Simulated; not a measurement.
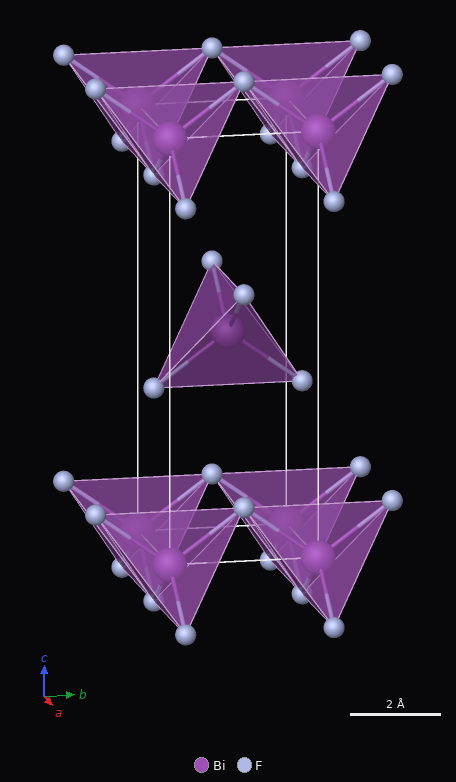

The structure (polyhedral view of the cell of the calculation, seen slightly off an axis; polyhedra are completed across the faces of the cell).

**Run report: BiF2, single-point calculation**

The run: single-point calculation of BiF2 (6 atoms in the cell). Method and program: DFT PBE, scalar-relativistic, plane waves, PAW, no spin polarisation.

The structure was made by swapping elements on the sites of another compound; it need not be a known phase. It belongs to a series of runs on one base structure; here: ZnCl2 type (P4_2/nmc, No. 137). Figures and captions count atoms from 1; the log counts them from 0 in places.

## Input file
```yaml
crystal:
  lattice:
    - [3.3970003297, 0.0, 0.0]
    - [0.0, 3.3970003297, 0.0]
    - [0.0, 0.0, 9.7962144642]
  atoms:
    - { symbol: Bi, position: [0.0, 0.0, 0.0] }
    - { symbol: Bi, position: [0.5, 0.5, 0.5] }
    - { symbol: F, position: [0.0, 0.5, 0.125] }
    - { symbol: F, position: [0.0, 0.5, 0.625] }
    - { symbol: F, position: [0.5, 0.0, 0.375] }
    - { symbol: F, position: [0.5, 0.0, 0.875] }
basis:
  ecutwfc: 420
kpoints:
  mp_grid: { grid: [6, 6, 2] }
hamiltonian:
  xc: pbe
scf:
  occupations: { method: gaussian, width: 0.1 }
  lower_state_search: "off"
output:
  forces: true
  stress: true
  eigenvalues: true
```

Launch command:
```bash
dft run input.yaml --threads 1 --pin off --max-ram 2560MiB --backend cpu --events-out ev --progress --plain --runs-dir out
```

## Output
```
Engine: dft, x86_64-unknown-linux-gnu
Pseudopotentials: kind: paw
Pseudopotential: Bi, paw, valence charge 15, recommended cutoff 420 eV (normal), Bi.paw
Pseudopotential: F, paw, valence charge 7, recommended cutoff 420 eV (normal), F.paw
Functional definition: PBE
  parameter kappa = 0.804
  parameter beta = 0.06672455060314922
  exchange = pbe_x(kappa = kappa, mu = beta*pi^2/3)
  correlation = pbe_c(beta = beta)
Crystal: 6 atoms, lattice volume = 113.045 Å³
Basis set: ecut = 420 eV, 2229 PW (Γ), exchange–correlation on 48×48×144 points (8 copies of the dense FFT grid, shifted against one another)
Bands: 35, of which v1, the nominal top of the filled ones, is band 29 counted from 1 (28 counted from 0)
Symmetry: 16 space group operations
Space group: P42/nmc (ITA 137), of the structure as read, at distance tolerance 4.8e-5 Å
k-points: 20 of 72
Non-local potential: Bi, projectors of the file, l = 0: 2, l = 1: 2, l = 2: 2, l = 3: 2
Non-local potential: F, projectors of the file, l = 0: 2, l = 1: 2, l = 2: 1
PAW form: soft (Blöchl's): semilocal exchange-correlation on the pseudo side does not see the compensation charge
PAW one-centre angular grid: Bi, 590 points (default); XC on 64 Gauss nodes
PAW one-centre angular grid: F, 110 points (default); XC on 64 Gauss nodes
Initial density: superposition of atomic densities (neutral atoms: chi_scale 0, normalization atom), corrected by the library's trained network
Initial wavefunctions: pseudopotential atomic-orbital guess
Functional: x = pbe(κ = 0.804, μ = 0.2195149727645171), c = pbe(β = 0.06672455060314922)
SCF iter   1: F=—  HF=-28021.445923 eV  |F-HF|=—  |Δ(HF+E_count)|=         —  Δρ=5.05e-3  dr2=2.16e-2  ethr=1.77e-3  ⟨swp⟩=6.1  Hψ=2883  notcnv=0  defer=1
preconditioner: auto → LDOS  [metal: Δε(μ)=0.091 eV  Ē_g=18.816 eV  σ=0.100 eV  W_gap=0.47  n_scr=26 (ndim 8)  ℏωp=26.6 eV  f_vac=0.185  D(μ)=2.04/eV (n_scr^D=4)  β→1.0]
SCF iter   2: F=—  HF=-28021.445258 eV  |F-HF|=—  |Δ(HF+E_count)|=   6.65e-4  Δρ=1.88e-3  dr2=2.11e-3  ethr=3.72e-5  ⟨swp⟩=2.2  Hψ=1444  notcnv=0  defer=17
SCF iter   3: F=—  HF=-28021.445199 eV  |F-HF|=—  |Δ(HF+E_count)|=   5.98e-5  Δρ=6.99e-4  dr2=4.44e-4  ethr=3.65e-6  ⟨swp⟩=2.0  Hψ=1272  notcnv=0  defer=17
SCF iter   4: F=—  HF=-28021.445171 eV  |F-HF|=—  |Δ(HF+E_count)|=   2.77e-5  Δρ=2.09e-4  dr2=5.52e-5  ethr=7.65e-7  ⟨swp⟩=2.6  Hψ=1193  notcnv=0  defer=17
SCF iter   5: F=—  HF=-28021.444989 eV  |F-HF|=—  |Δ(HF+E_count)|=   1.82e-4  Δρ=5.62e-5  dr2=2.55e-6  ethr=9.51e-8  ⟨swp⟩=2.0  Hψ=978  notcnv=0  defer=17
SCF iter   6: F=-28021.444990 eV  HF=-28021.444990 eV  |F-HF|=6.50e-8  |Δ(HF+E_count)|=   9.92e-7  Δρ=9.03e-6  dr2=7.24e-8  ethr=1.72e-10  ⟨swp⟩=8.6  Hψ=4101  notcnv=0
SCF 1 converged in 6 iterations: F = -28021.444990 eV  dr2 = 7.24e-8
  greatest PAW one-centre occupation: 0.991 electrons in one spin orbital (limit 2), on the Bi atom at site 1 (counted from 0), in its partial waves of l = 2
```

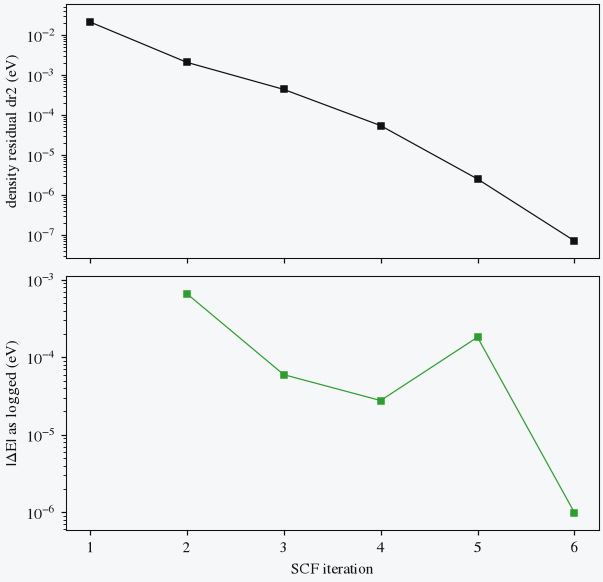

Convergence of the self-consistent field: density residual dr2 and size of the energy change against the SCF iteration. The residual falls at every step.

```
SCF converged after 6 iterations
Free energy (F): -28021.444990 eV
Harris-Foulkes:  -28021.444990 eV  (|F-HF|=6.50e-8)
Internal energy: -28021.433632 eV  (E = F + TS)
E sigma→0 (E₀):  -28021.439311 eV
Entropy (-TS):   -0.011358 eV (-1.893 meV/atom)
Fermi energy:    8.723907 eV
--- Per-component energies (eV) ---
  E_band       = -427.305645
  E_kinetic    = 1446.984772
  E_local      = -6275.458715  (includes V_loc(G=0)·N_el)
  E_nonlocal   = 1424.854214
  E_hartree    = 2259.488931
  E_xc         = -626.837445
  E_vxc        = -703.916668  (∫ρ·V_xc dr)
  E_paw        = -22129.984084  (= ΣΔE_a)
  E_vpaw       = -838.761270  (= ΣTr[D̂ρ^β])
  E_aug_tail   = 0.007261  (compensation charges beyond the density's cutoff)
  E_ewald      = -4120.488565
  E_smearing   = -0.011358  (= −TS)
  E_closure    = -0.000000  (closes the sum)
  Σ components = -28021.444990   (vs F -28021.444990, Δ=0.00e0)
--- Forces (eV/Å), atoms counted from 1 ---
  atom   1  Bi     0.00000000     0.00000000    -0.00000000
  atom   2  Bi     0.00000000     0.00000000     0.00000000
  atom   3  F      0.00000000     0.00000000     3.92370216
  atom   4  F      0.00000000     0.00000000     3.92370216
  atom   5  F     -0.00000000     0.00000000    -3.92370216
  atom   6  F     -0.00000000     0.00000000    -3.92370216
  max |Σ_I F_I| component: 4.44e-16 eV/Å
--- Stress (GPa, compression-positive) ---
       29.125364      -0.000000       0.000000
       -0.000000      29.125364       0.000000
        0.000000       0.000000      27.179142
  P = ⅓ Tr σ = 28.4766 GPa (284.766 kbar)
--- Band table (eV; the first three rows and the last of 20) ---
  k-point 0: bands = ["-18.3881", "-18.3554", "-18.0530", "-17.9984", "-16.0298", "-16.0298", "-16.0291", "-16.0291", "-16.0045", "-16.0016", "-15.9045", "-15.9045", "-15.2596", "-15.2280", "-3.7997", "-3.7499", "0.2965", "0.2965", "0.3944", "0.3944", "1.2512", "1.6623", "1.7541", "1.7541", "1.8700", "1.8700", "2.6296", "3.4685", "7.4023", "8.1144", "12.9489", "12.9489", "12.9756", "12.9756", "13.0731"]
  k-point 1: bands = ["-18.3730", "-18.3730", "-18.0245", "-18.0245", "-16.0296", "-16.0296", "-16.0294", "-16.0294", "-16.0031", "-16.0031", "-15.9045", "-15.9045", "-15.2437", "-15.2437", "-3.7750", "-3.7750", "0.3093", "0.3093", "0.3800", "0.3800", "1.4125", "1.4125", "1.7674", "1.7674", "1.8588", "1.8588", "3.0782", "3.0782", "7.7616", "7.7616", "12.9511", "12.9511", "12.9733", "12.9733", "13.7016"]
  k-point 2: bands = ["-18.3730", "-18.3438", "-18.0866", "-18.0426", "-16.0274", "-16.0269", "-15.9899", "-15.9869", "-15.9431", "-15.9383", "-15.9207", "-15.9207", "-15.1918", "-15.1667", "-3.9364", "-3.8678", "0.0019", "0.0692", "0.3563", "0.4423", "1.2320", "1.4936", "1.6836", "1.6898", "1.7786", "1.8794", "3.0450", "3.5981", "8.0286", "8.6804", "10.6808", "10.9744", "13.0493", "13.0842", "13.9540"]
  k-point 19: bands = ["-18.2891", "-18.2891", "-18.2891", "-18.2891", "-16.0485", "-16.0485", "-15.9142", "-15.9142", "-15.8844", "-15.8844", "-15.0793", "-15.0793", "-15.0793", "-15.0793", "-4.6778", "-4.6778", "-0.4819", "-0.4819", "0.4433", "0.4433", "0.4433", "0.4433", "1.1975", "1.1975", "1.4538", "1.4538", "5.2407", "5.2407", "8.5298", "8.5298", "8.5298", "8.5298", "13.2033", "13.2033", "13.7005"]
```

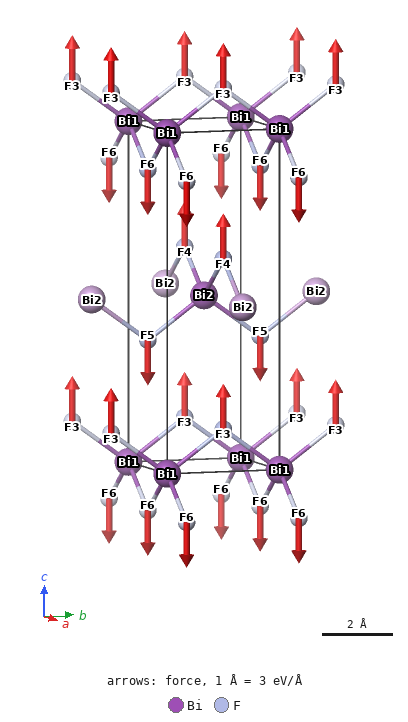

Forces on the atoms as red arrows (ball-and-stick view of the cell of the calculation, seen slightly off an axis; neighbours outside the cell are drawn fainter; atoms are numbered from 1 in the order of the input). The largest act on all 4 F atoms (3.92 eV/Å). The geometry is not a stationary point of this energy.

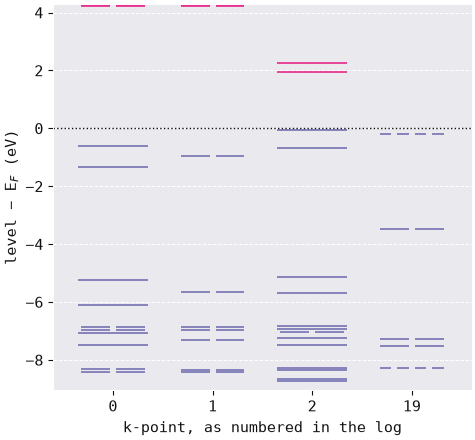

Kohn–Sham levels near the Fermi level (dotted) at the few k-points that the log prints; levels within 0.02 eV of each other stand side by side. The system is metallic on the full mesh.

## Summary

- outcome: converged
- space group (tolerance 0.01 Å): P4₂/nmc (137)
- electrons treated: 58
- free energy: −28021.4450 eV
- Fermi energy: 8.724 eV
- gap on the k-point mesh: none (metallic)
- pressure: 28.48 GPa
- largest force (length of the vector): 3.924 eV/Å
- hardware: 1 thread of Intel Xeon (Granite Rapids), 176 GiB of memory available, shared host
- wall time: 2.6 s
- peak memory: 0.39 GiB

Spin–orbit coupling is left out, which matters for Bi. The cell is under a pressure of 28 GPa at this level, so it is not at its equilibrium volume.
